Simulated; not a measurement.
# Geometry relaxation of SiH4OF2 (part 1 of 2)

SiH4OF2, computed with RKS B3LYP/6-31G*.

The input holds or restrains some coordinates. It belongs to a series of runs on one base structure; here: pulled along the bonds that form and break, towards end B.

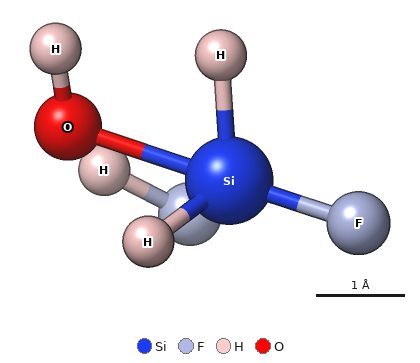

Figure 1. The input geometry (ball-and-stick view, seen at an oblique angle). Bond lengths as drawn: F–H 1.18 Å, F–Si 1.59 Å, H–O 1.01 Å, H–Si 1.46 Å and O–Si 1.98 Å.

## Input file
```yaml
crystal:
  periodic: [false, false, false]
  atoms:
    - { symbol: Si, position_ang: [0.0, 0.0, 0.0] }
    - { symbol: F, position_ang: [0.0, 0.0, 1.94] }
    - { symbol: F, position_ang: [1.4994, 0.0, -0.5295] }
    - { symbol: H, position_ang: [-0.6877, 1.1914, -0.4862] }
    - { symbol: H, position_ang: [-0.6877, -1.1914, -0.4862] }
    - { symbol: O, position_ang: [-1.879, 0.0, 0.6243] }
    - { symbol: H, position_ang: [-2.4241, -0.6297, 0.053] }
    - { symbol: H, position_ang: [-1.1493, 0.0, 1.6846] }
basis:
  gaussian: { orbitals: "6-31G*" }
hamiltonian:
  xc: b3lyp
relax:
  f_tol: 0.15
  max_steps: 25
  restrain:
    - { distance: [0, 5], at: 1.68, k: 30.0 }
    - { distance: [7, 1], at: 0.92, k: 30.0 }
    - { distance: [0, 1], at: 2.79, k: 30.0 }
    - { distance: [7, 5], at: 2.21, k: 30.0 }
output:
  orbitals: {}
```

Hardware: 1 thread of Arm Neoverse V1, 24 GiB of memory available, shared host.

Launched with:
```bash
dft run input.yaml --threads 1 --pin off --max-ram 2048MiB --backend cpu --events-out ev --progress --plain --runs-dir out
```

## The program's output
```
The last accepted step is kept in [file] (removed where the run ends without a failure and the disk answers)
Engine: dft, aarch64-unknown-linux-gnu
Functional definition: B3LYP
  parameter a0 = 0.2
  parameter ax = 0.72
  parameter ac = 0.81
  exchange = (1 - a0 - ax)*slater_x + ax*b88_x + a0*exact_x
  correlation = (1 - ac)*vwn_rpa_c + ac*lyp_c
720 factors; integrals over basis functions are off by at most 6.4e-4 eV
mean field evaluation 1: about -15417.6708 eV, gradient 5.9e1 eV
mean field evaluation 2: about -15406.9966 eV, gradient 9.7e1 eV
mean field evaluation 4: about -15423.2216 eV, gradient 5.4e0 eV
mean field evaluation 8: about -15423.2813 eV, gradient 3.4e-2 eV
mean field -15423.28126522 eV, -566.7951322211 hartree, gradient 1.5e-5 eV, S^2 0.000000; 0 other end points of the search recorded, 0 dependent functions left out
the calculation of the forces begins
reference -15423.28146876 eV, -566.7951397014 hartree; 22, 22 occupied and 50, 50 virtual orbitals, 720 factors
relax step   1: F+E_penalty+E_count = -15423.28126522 eV  Δ(F+E_penalty+E_count) = +0.000e0 eV  max|allowed force component| = 2.960e0 eV/Å  E_restraint = 25.95620082 eV  max|allowed force component, restraints' pulls added| = 2.444e1 eV/Å  Δτ_max = 0.0000 Å  (25 SCF iters, accepted)
  distance Si 0 - O 5 = 1.9800 Å
  distance H 7 - F 1 = 1.1773 Å
  distance Si 0 - F 1 = 1.9400 Å
  distance H 7 - O 5 = 1.2871 Å
these checks for a lower state are left out or cut short: starts, cluster_reference, orbital_swaps, neighbouring_geometries, increment
720 factors; integrals over basis functions are off by at most 4.5e-4 eV
mean field evaluation 16: about -15422.1300 eV, gradient 1.5e1 eV
mean field -15423.03541969 eV, -566.7860975646 hartree, gradient 6.3e-5 eV, S^2 0.000000; 0 other end points of the search recorded, 0 dependent functions left out
[... from here on the field's lines of each further geometry are left out, up to the last ...]
relax step   2: F+E_penalty+E_count = -15423.03541969 eV  Δ(F+E_penalty+E_count) = +2.458e-1 eV  max|allowed force component| = 2.106e0 eV/Å  E_restraint = 11.15770483 eV  max|allowed force component, restraints' pulls added| = 1.627e1 eV/Å  Δτ_max = 0.1948 Å  (31 SCF iters, accepted)
relax step   3: F+E_penalty+E_count = -15423.04226827 eV  Δ(F+E_penalty+E_count) = -6.849e-3 eV  max|allowed force component| = 2.484e0 eV/Å  E_restraint = 2.74730245 eV  max|allowed force component, restraints' pulls added| = 8.016e0 eV/Å  Δτ_max = 0.1948 Å  (30 SCF iters, accepted)
relax step   4: F+E_penalty+E_count = -15423.83473475 eV  Δ(F+E_penalty+E_count) = -7.925e-1 eV  max|allowed force component| = 1.180e0 eV/Å  E_restraint = 0.02877540 eV  max|allowed force component, restraints' pulls added| = 1.780e0 eV/Å  Δτ_max = 0.1914 Å  (28 SCF iters, accepted)
relax step   5: F+E_penalty+E_count = -15424.38935670 eV  Δ(F+E_penalty+E_count) = -5.546e-1 eV  max|allowed force component| = 1.005e0 eV/Å  E_restraint = 0.01001108 eV  max|allowed force component, restraints' pulls added| = 1.076e0 eV/Å  Δτ_max = 0.1949 Å  (28 SCF iters, accepted)
relax step   6: F+E_penalty+E_count = -15424.75632514 eV  Δ(F+E_penalty+E_count) = -3.670e-1 eV  max|allowed force component| = 1.361e0 eV/Å  E_restraint = 0.00844634 eV  max|allowed force component, restraints' pulls added| = 1.362e0 eV/Å  Δτ_max = 0.1951 Å  (29 SCF iters, accepted)
relax step   7: F+E_penalty+E_count = -15425.12388863 eV  Δ(F+E_penalty+E_count) = -3.676e-1 eV  max|allowed force component| = 1.199e0 eV/Å  E_restraint = 0.00995483 eV  max|allowed force component, restraints' pulls added| = 1.199e0 eV/Å  Δτ_max = 0.1987 Å  (28 SCF iters, accepted)
relax step   8: F+E_penalty+E_count = -15425.34871087 eV  Δ(F+E_penalty+E_count) = -2.248e-1 eV  max|allowed force component| = 7.496e-1 eV/Å  E_restraint = 0.00898915 eV  max|allowed force component, restraints' pulls added| = 4.544e-1 eV/Å  Δτ_max = 0.2000 Å  (28 SCF iters, accepted)
relax step   9: F+E_penalty+E_count = -15425.44235517 eV  Δ(F+E_penalty+E_count) = -9.364e-2 eV  max|allowed force component| = 7.525e-1 eV/Å  E_restraint = 0.00931588 eV  max|allowed force component, restraints' pulls added| = 2.968e-1 eV/Å  Δτ_max = 0.2000 Å  (27 SCF iters, accepted)
relax step  10: F+E_penalty+E_count = -15425.54678431 eV  Δ(F+E_penalty+E_count) = -1.044e-1 eV  max|allowed force component| = 6.053e-1 eV/Å  E_restraint = 0.02107997 eV  max|allowed force component, restraints' pulls added| = 7.882e-1 eV/Å  Δτ_max = 0.1952 Å  (26 SCF iters, accepted)
relax step  11: F+E_penalty+E_count = -15425.63897098 eV  Δ(F+E_penalty+E_count) = -9.219e-2 eV  max|allowed force component| = 4.450e-1 eV/Å  E_restraint = 0.01937204 eV  max|allowed force component, restraints' pulls added| = 1.338e0 eV/Å  Δτ_max = 0.1952 Å  (26 SCF iters, accepted)
relax step  12: F+E_penalty+E_count = -15425.69778383 eV  Δ(F+E_penalty+E_count) = -5.881e-2 eV  max|allowed force component| = 3.504e-1 eV/Å  E_restraint = 0.00405714 eV  max|allowed force component, restraints' pulls added| = 1.848e-1 eV/Å  Δτ_max = 0.2000 Å  (26 SCF iters, accepted)
relax step  13: F+E_penalty+E_count = -15425.66921961 eV  Δ(F+E_penalty+E_count) = +2.856e-2 eV  max|allowed force component| = 1.620e0 eV/Å  E_restraint = 0.05727777 eV  max|allowed force component, restraints' pulls added| = 3.203e0 eV/Å  Δτ_max = 0.1944 Å  (27 SCF iters, rejected (line search))
relax step  14: F+E_penalty+E_count = -15425.71324694 eV  Δ(F+E_penalty+E_count) = -1.546e-2 eV  max|allowed force component| = 3.615e-1 eV/Å  E_restraint = 0.00413988 eV  max|allowed force component, restraints' pulls added| = 1.096e-1 eV/Å  Δτ_max = 0.0969 Å  (27 SCF iters, accepted)
relax step  15: F+E_penalty+E_count = -15425.71648915 eV  Δ(F+E_penalty+E_count) = -3.242e-3 eV  max|allowed force component| = 3.604e-1 eV/Å  E_restraint = 0.01287956 eV  max|allowed force component, restraints' pulls added| = 1.070e0 eV/Å  Δτ_max = 0.0984 Å  (28 SCF iters, rejected (line search))
relax step  16: F+E_penalty+E_count = -15425.71757071 eV  Δ(F+E_penalty+E_count) = -4.324e-3 eV  max|allowed force component| = 2.444e-1 eV/Å  E_restraint = 0.00568805 eV  max|allowed force component, restraints' pulls added| = 3.139e-1 eV/Å  Δτ_max = 0.0480 Å  (24 SCF iters, accepted)
the calculation of the forces begins
reference -15425.71795335 eV, -566.8846788585 hartree; 22, 22 occupied and 50, 50 virtual orbitals, 720 factors
relax step  17: F+E_penalty+E_count = -15425.71774218 eV  Δ(F+E_penalty+E_count) = -1.715e-4 eV  max|allowed force component| = 4.020e-1 eV/Å  E_restraint = 0.00396398 eV  max|allowed force component, restraints' pulls added| = 1.479e-2 eV/Å  Δτ_max = 0.0432 Å  (24 SCF iters, accepted)
  distance Si 0 - O 5 = 1.6741 Å
  distance H 7 - F 1 = 0.9316 Å
  distance Si 0 - F 1 = 2.7957 Å
  distance H 7 - O 5 = 2.2021 Å
720 factors; integrals over basis functions are off by at most 6.3e-4 eV
mean field evaluation 128: about -15425.7032 eV, gradient 5.4e-1 eV
```

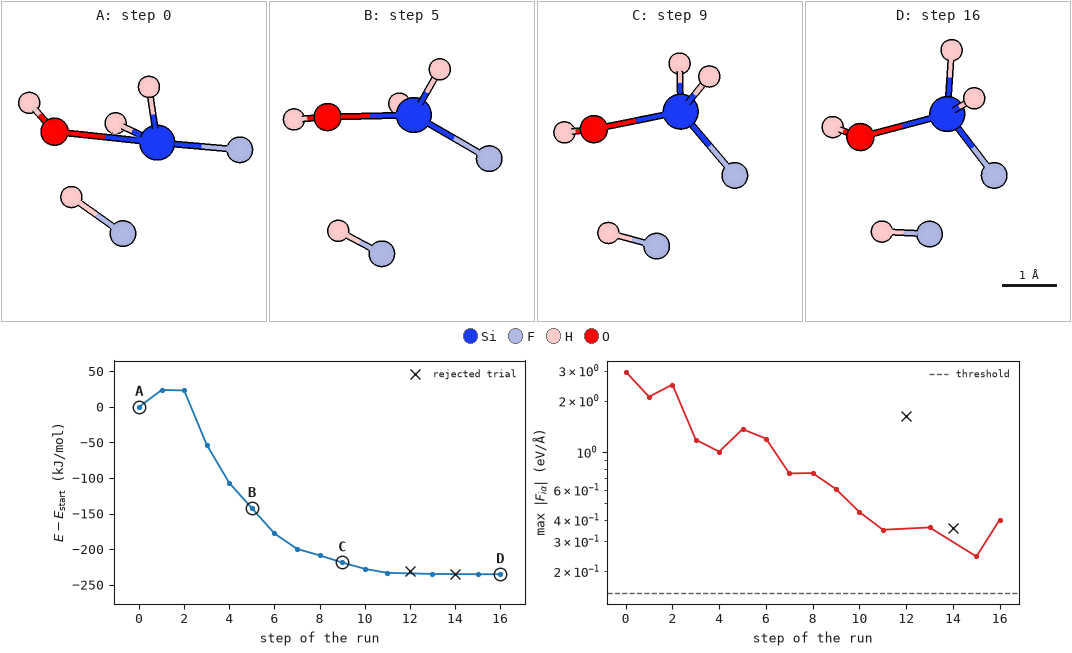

Figure 2. Frames of the restrained relaxation (ball-and-stick view, seen at a tilt) above the curves, on which the letters mark them (the first geometry is step 0 here and step 1 in the log).

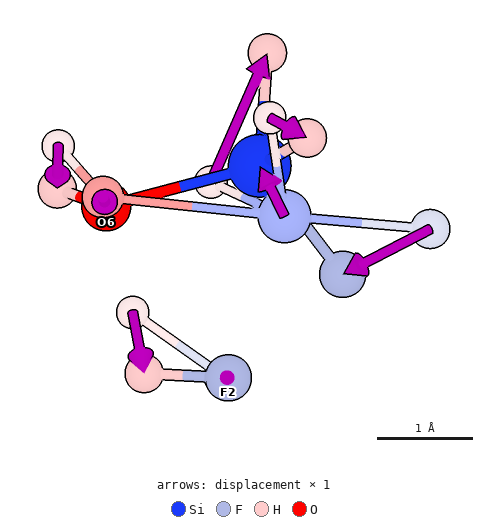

Figure 3. Start (faint) and end (solid) with the displacements as pink arrows, at true length (ball-and-stick view, seen at a tilt). The two geometries are laid on each other by the best rigid fit. The energy falls by 235.1 kJ/mol in 16 geometry steps. The largest force component goes from 3 to 0.4 eV/Å. The line search rejected the trial steps at points 12, 14 (counted from 0) and went back. The largest move after the best rigid fit is that of H5, 1.49 Å. By element the largest moves are H 1.49 Å, F 1.13 Å, Si 0.61 Å, O 0.51 Å. Among the contacts that change: Si1–O6 1.980 → 1.674 Å, F2–H8 1.177 → 0.932 Å, O6–H7 1.010 → 0.967 Å, Si1–H5 1.459 → 1.488 Å. Among the angles that change: F3–Si1–O6 178.9° → 111.8°, H4–Si1–O6 70.0° → 108.8°, H5–Si1–O6 70.0° → 107.1°. (Atoms are counted from 1 in the order of the input.)

```
mean field -15425.71774218 eV, -566.8846710981 hartree, gradient 6.4e-5 eV, S^2 0.000000; 1 other end points of the search recorded, 0 dependent functions left out
the calculation of the forces begins
reference -15425.71795335 eV, -566.8846788585 hartree; 22, 22 occupied and 50, 50 virtual orbitals, 720 factors
Total energy: -15425.71795335 eV, -566.8846788585 hartree
Atom 0 at    -0.420585    -0.082096    -0.421793 Å, force    -0.166579    -0.094440    -0.044686 eV/Å
Atom 1 at    -0.061891     0.848322     2.190024 Å, force     0.330620     0.233785     0.096173 eV/Å
Atom 2 at     0.895832    -0.852623     0.083714 Å, force    -0.002653     0.002019    -0.002524 eV/Å
Atom 3 at    -0.223334     1.374421    -0.427809 Å, force     0.007214     0.001384    -0.004876 eV/Å
Atom 4 at    -0.696886    -0.611176    -1.784909 Å, force    -0.002463     0.003281     0.002230 eV/Å
Atom 5 at    -1.753367    -0.442932     0.524818 Å, force     0.241448     0.119970     0.084131 eV/Å
Atom 6 at    -2.206986    -1.262259     0.282178 Å, force    -0.005614    -0.003373     0.000409 eV/Å
Atom 7 at    -0.861184     0.398643     2.353777 Å, force    -0.401973    -0.262626    -0.130857 eV/Å
Dipole moment:    -0.521593    -0.263250    -0.113962 e Å
```

## Trajectory as extended XYZ (Å, eV, eV/Å), 17 frames, from step=1 to step=17
```
8
Properties=species:S:1:pos:R:3:forces:R:3 step=1 energy=-15423.28126
Si    0.0000    0.0000    0.0000   -2.9604   0.2439  -0.0437
F     0.0000    0.0000    1.9400    0.3385   0.1438  -1.9802
F     1.4994    0.0000   -0.5295    0.9185  -0.1039   0.6837
H    -0.6877    1.1914   -0.4862    1.4935   1.0618  -0.3680
H    -0.6877   -1.1914   -0.4862    1.6353  -1.1952  -0.6000
O    -1.8790    0.0000    0.6243   -0.8412   0.1335   1.2061
H    -2.4241   -0.6297    0.0530    0.9775   0.6242   2.0496
H    -1.1493    0.0000    1.6846   -1.5616  -0.9080  -0.9474
8
Properties=species:S:1:pos:R:3:forces:R:3 step=2 energy=-15423.03542
Si   -0.0863    0.0029   -0.1310   -2.1060   0.0097   0.2697
F    -0.0118    0.0025    2.0979   -1.4859   0.0127  -1.8499
F     1.4814   -0.0023   -0.5192   -0.0657  -0.1058   0.8309
H    -0.6722    1.2356   -0.5112    1.2251   1.7943  -0.7098
H    -0.6693   -1.2356   -0.5144    1.3112  -1.7536  -1.0146
O    -1.8891    0.0265    0.4788    0.2527   0.6037   1.8444
H    -2.4377   -0.6494    0.0512    0.1789  -0.3680   0.6802
H    -1.0433   -0.0098    1.8477    0.6896  -0.1930  -0.0509
8
Properties=species:S:1:pos:R:3:forces:R:3 step=3 energy=-15423.04227
Si   -0.1770    0.0036   -0.2660   -0.5907  -0.0033   0.5220
F    -0.0325    0.0009    2.2344    1.1664  -0.0217  -0.4389
F     1.4614   -0.0045   -0.5017   -1.3231  -0.1170   0.7635
H    -0.6580    1.2776   -0.5294    1.0947   2.4844  -1.0024
H    -0.6543   -1.2763   -0.5376    1.0427  -2.3499  -1.3236
O    -1.8856    0.0553    0.3419    0.1609   0.6266   1.3774
H    -2.4438   -0.6706    0.0464    0.0150  -0.6402   0.4504
H    -0.9385   -0.0158    2.0118   -1.5659   0.0211  -0.3482
```

The B3LYP/6-31G* relaxation behind this (8 atoms in its input) took 47 s of wall time on one thread of Arm Neoverse V1. The machine was shared, so the time is rough. The program was a development build.
